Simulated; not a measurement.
Run report: CH₂ClSi, geometry relaxation

System: CH₂ClSi, multiplicity 2.
Method: B3LYP/def2-SVP, UKS.

Figures and captions count atoms from 1; the log counts them from 0 in places.

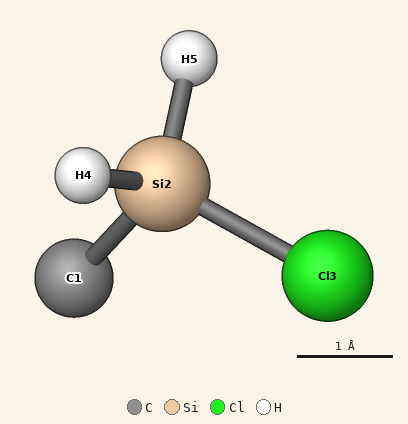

Fig. 1: The starting structure (ball-and-stick view, seen at a tilt; atoms are numbered from 1 in the order of the input). Bond lengths as drawn: Cl–Si 2.03 Å, C–Si 1.85 Å and H–Si 1.47 Å.

Input file:
```yaml
crystal:
  periodic: [false, false, false]
  atoms:
    - {symbol: C, position_ang: [0.411500, -1.147500, 0.468400]}
    - {symbol: Si, position_ang: [-0.052400, 0.521300, -0.167200]}
    - {symbol: Cl, position_ang: [-1.890800, 0.388400, -1.028300]}
    - {symbol: H, position_ang: [0.951900, 0.912500, -1.173900]}
    - {symbol: H, position_ang: [-0.096700, 1.443000, 0.983200]}
basis:
  gaussian: {orbitals: def2-SVP}
magnetization: {spin_polarized: true, initial_magnetization: 1}
hamiltonian: {xc: {name: B3LYP}}
relax: {}
```

Machine: 1 thread of Arm Neoverse V1, 112 GiB of memory available, shared host.

Launch command:
```bash
dft run run.yaml --threads 1 --pin off --max-ram 3480MiB --events-out events.jsonl --progress --plain --runs-dir runs
```

Output:
```
The last accepted step is kept in runs//last_step.txt (removed where the run ends without a failure and the disk answers)
Functional definition: B3LYP
  name "B3LYP"
  parameter a0 = 0.2
  parameter ax = 0.72
  parameter ac = 0.81
  exchange = (1 - a0 - ax)*slater_x + ax*b88_x + a0*exact_x
  correlation = (1 - ac)*vwn_rpa_c + ac*lyp_c
621 factors; integrals over basis functions are off by at most 2.0e-4 eV
mean field evaluation 1: about -21458.0059 eV, gradient 9.7e0 eV
mean field evaluation 2: about -21458.2322 eV, gradient 7.6e0 eV
mean field evaluation 4: about -21458.6175 eV, gradient 3.2e-1 eV
mean field evaluation 8: about -21458.6208 eV, gradient 3.6e-2 eV
mean field evaluation 16: about -21458.6209 eV, gradient 5.0e-4 eV
mean field evaluation 32: about -21456.5589 eV, gradient 8.5e0 eV
mean field evaluation 64: about -21458.6730 eV, gradient 5.7e-1 eV
mean field evaluation 96: about -21458.6731 eV, gradient 5.7e-1 eV
mean field -21458.74465149 eV, -788.5943206829 hartree, gradient 2.0e-6 eV, S^2 1.242964; 12 other end points of the search recorded, 0 dependent functions left out
the calculation of the forces begins
reference -21458.74484697 eV, -788.5943278665 hartree; 20, 19 occupied and 40, 41 virtual orbitals, 621 factors
relax step   1: F+E_penalty+E_count = -21458.74465149 eV  Δ(F+E_penalty+E_count) = +0.000e0 eV  max|allowed force component| = 9.036e-1 eV/Å  Δτ_max = 0.0000 Å  (360 SCF iters, accepted)
these checks for a lower state are left out or cut short: starts, cluster_reference, orbital_swaps, neighbouring_geometries, increment
621 factors; integrals over basis functions are off by at most 2.2e-4 eV
mean field -21458.81445467 eV, -788.5968859021 hartree, gradient 9.5e-6 eV, S^2 1.195089; 0 other end points of the search recorded, 0 dependent functions left out
the calculation of the forces begins
reference -21458.81465246 eV, -788.5968931709 hartree; 20, 19 occupied and 40, 41 virtual orbitals, 621 factors
relax step   2: F+E_penalty+E_count = -21458.81445467 eV  Δ(F+E_penalty+E_count) = -6.980e-2 eV  max|allowed force component| = 3.349e-1 eV/Å  Δτ_max = 0.1089 Å  (60 SCF iters, accepted)
these checks for a lower state are left out or cut short: starts, cluster_reference, orbital_swaps, neighbouring_geometries, increment
621 factors; integrals over basis functions are off by at most 2.2e-4 eV
mean field -21458.82048453 eV, -788.5971074957 hartree, gradient 4.8e-6 eV, S^2 1.189182; 0 other end points of the search recorded, 0 dependent functions left out
the calculation of the forces begins
reference -21458.82068229 eV, -788.5971147630 hartree; 20, 19 occupied and 40, 41 virtual orbitals, 621 factors
relax step   3: F+E_penalty+E_count = -21458.82048453 eV  Δ(F+E_penalty+E_count) = -6.030e-3 eV  max|allowed force component| = 1.094e-1 eV/Å  Δτ_max = 0.0140 Å  (75 SCF iters, accepted)
these checks for a lower state are left out or cut short: starts, cluster_reference, orbital_swaps, neighbouring_geometries, increment
621 factors; integrals over basis functions are off by at most 2.2e-4 eV
mean field evaluation 128: about -21458.8211 eV, gradient 1.8e-5 eV
mean field -21458.82109899 eV, -788.5971300766 hartree, gradient 4.9e-6 eV, S^2 1.185409; 0 other end points of the search recorded, 0 dependent functions left out
the calculation of the forces begins
reference -21458.82129679 eV, -788.5971373457 hartree; 20, 19 occupied and 40, 41 virtual orbitals, 621 factors
relax step   4: F+E_penalty+E_count = -21458.82109899 eV  Δ(F+E_penalty+E_count) = -6.145e-4 eV  max|allowed force component| = 3.766e-3 eV/Å  Δτ_max = 0.0044 Å  (53 SCF iters, accepted)
these checks for a lower state are left out or cut short: starts, cluster_reference, orbital_swaps, neighbouring_geometries, increment
621 factors; integrals over basis functions are off by at most 2.2e-4 eV
mean field -21458.82110164 eV, -788.5971301740 hartree, gradient 2.8e-7 eV, S^2 1.185342; 0 other end points of the search recorded, 0 dependent functions left out
the calculation of the forces begins
reference -21458.82129944 eV, -788.5971374431 hartree; 20, 19 occupied and 40, 41 virtual orbitals, 621 factors
relax step   5: F+E_penalty+E_count = -21458.82110164 eV  Δ(F+E_penalty+E_count) = -2.650e-6 eV  max|allowed force component| = 1.368e-3 eV/Å  Δτ_max = 0.0006 Å  (84 SCF iters, accepted)
621 factors; integrals over basis functions are off by at most 2.2e-4 eV
mean field evaluation 160: about -21458.7292 eV, gradient 6.2e-4 eV
mean field evaluation 192: about -21458.8149 eV, gradient 3.7e-1 eV
```

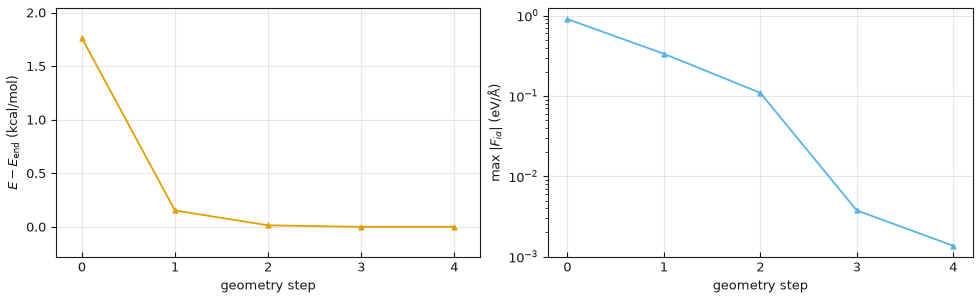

Fig. 2: Progress of the relaxation, step by step (the first geometry is step 0 here and step 1 in the log).

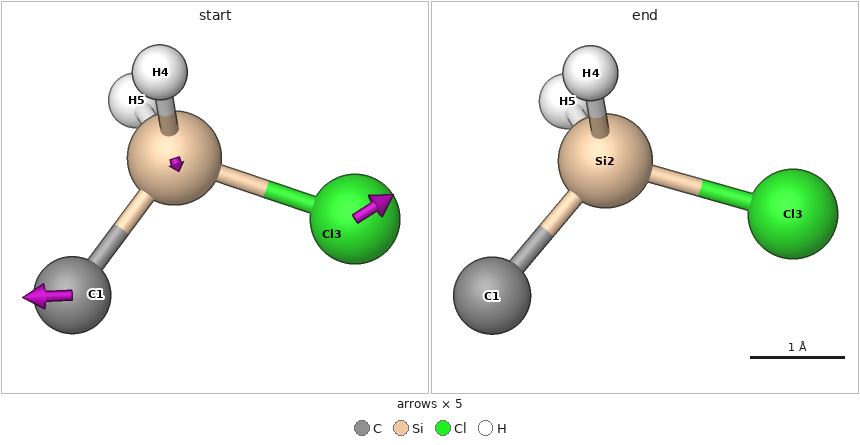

Fig. 3: Before (left) and after (right) the relaxation, at one scale (ball-and-stick view, seen at a tilt). The pink arrows give the displacements, magnified 5 times. The energy falls by 1.76 kcal/mol in 4 geometry steps. Largest force component: 0.9 eV/Å at the start, 0.0014 eV/Å at the end. The atom that moves furthest after the best rigid fit is C1 (0.11 Å). Largest moves by element: C 0.11 Å, Cl 0.10 Å, Si 0.03 Å, H 0.01 Å. Among the contacts that change: C1–Si2 1.845 → 1.900 Å, Si2–Cl3 2.034 → 2.081 Å, Si2–H4 1.475 → 1.492 Å. Among the angles that change: C1–Si2–Cl3 108.3° → 114.5°. (Atoms are counted from 1 in the order of the input.)

```
mean field -21458.82110164 eV, -788.5971301740 hartree, gradient 2.8e-7 eV, S^2 1.185342; 7 other end points of the search recorded, 0 dependent functions left out
the calculation of the forces begins
reference -21458.82129944 eV, -788.5971374431 hartree; 20, 19 occupied and 40, 41 virtual orbitals, 621 factors
Total energy: -21458.82129944 eV, -788.5971374431 hartree
Atom 0 at     0.503062    -1.180071     0.519230 Å, force     0.000022     0.000021    -0.000539 eV/Å
Atom 1 at    -0.070895     0.495105    -0.168699 Å, force     0.000439     0.001201     0.000872 eV/Å
Atom 2 at    -1.945515     0.460430    -1.071979 Å, force    -0.001368    -0.000569    -0.000515 eV/Å
Atom 3 at     0.945744     0.903742    -1.180857 Å, force     0.000535    -0.000494     0.000466 eV/Å
Atom 4 at    -0.108896     1.438494     0.984506 Å, force     0.000373    -0.000159    -0.000283 eV/Å
Dipole moment:     0.127061     0.265851    -0.013232 e Å
```

Trajectory as extended XYZ (Å, eV, eV/Å), 5 frames, from step=1 to step=5:
```
5
Properties=species:S:1:pos:R:3:forces:R:3 step=1 energy=-21458.74465
C     0.4115   -1.1475    0.4684    0.4461  -0.8611   0.4259
Si   -0.0524    0.5213   -0.1672    0.2295   0.3579   0.0442
Cl   -1.8908    0.3884   -1.0283   -0.9036   0.1390  -0.4723
H     0.9519    0.9125   -1.1739    0.2136   0.1370  -0.1931
H    -0.0967    1.4430    0.9832    0.0144   0.2272   0.1953
5
Properties=species:S:1:pos:R:3:forces:R:3 step=2 energy=-21458.81445
C     0.5041   -1.1690    0.5180    0.0969  -0.3103   0.1215
Si   -0.0692    0.4819   -0.1654   -0.3034   0.3349  -0.2195
Cl   -1.9541    0.4627   -1.0766    0.1784  -0.0188   0.0902
H     0.9432    0.9071   -1.1689    0.0552  -0.0225  -0.0785
H    -0.1006    1.4351    0.9751   -0.0271   0.0167   0.0864
5
Properties=species:S:1:pos:R:3:forces:R:3 step=3 energy=-21458.82049
C     0.5032   -1.1752    0.5188    0.0340  -0.1003   0.0399
Si   -0.0686    0.4926   -0.1673   -0.1025   0.1094  -0.0743
Cl   -1.9469    0.4616   -1.0731    0.0573  -0.0047   0.0291
H     0.9454    0.9022   -1.1819    0.0043  -0.0017   0.0068
H    -0.1096    1.4365    0.9857    0.0069  -0.0027  -0.0015
5
Properties=species:S:1:pos:R:3:forces:R:3 step=4 energy=-21458.82110
C     0.5028   -1.1795    0.5192    0.0012  -0.0038   0.0008
Si   -0.0710    0.4953   -0.1689    0.0007   0.0025   0.0008
Cl   -1.9459    0.4600   -1.0721    0.0020   0.0012   0.0006
H     0.9462    0.9037   -1.1809   -0.0028   0.0002   0.0011
H    -0.1085    1.4382    0.9849   -0.0011  -0.0001  -0.0034
5
Properties=species:S:1:pos:R:3:forces:R:3 step=5 energy=-21458.82110
C     0.5031   -1.1801    0.5192    0.0000   0.0000  -0.0005
Si   -0.0709    0.4951   -0.1687    0.0004   0.0012   0.0009
Cl   -1.9455    0.4604   -1.0720   -0.0014  -0.0006  -0.0005
H     0.9457    0.9037   -1.1809    0.0005  -0.0005   0.0005
H    -0.1089    1.4385    0.9845    0.0004  -0.0002  -0.0003
```

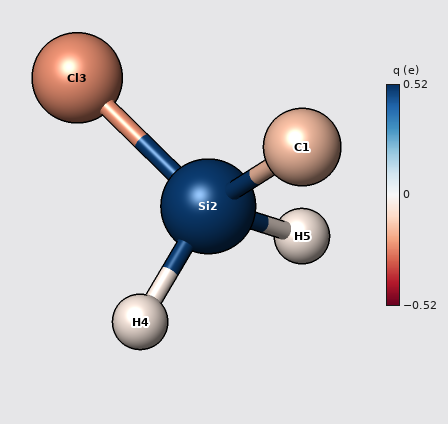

Fig. 4: Mulliken charges, as the colour of each atom (ball-and-stick view, seen at a tilt; atoms are numbered from 1 in the order of the input). By element: C −0.16, Si +0.50, Cl −0.24 and H −0.05 e.

Key numbers:

```json
{"quantity": "outcome", "value": "converged"}
{"quantity": "total energy", "value": "−788.597137 hartree"}
{"quantity": "basis functions", "value": "60"}
{"quantity": "largest force", "value": "0.002 eV/Å"}
{"quantity": "⟨S²⟩", "value": "1.185"}
{"quantity": "SCF solution under orbital rotations", "value": "stable"}
{"quantity": "dipole moment", "value": "1.42 D"}
{"quantity": "wall time", "value": "48 s"}
{"quantity": "peak memory", "value": "0.16 GiB"}
```

⟨S²⟩ is 1.19 against 0.75 for a pure state: the solution is spin-contaminated.
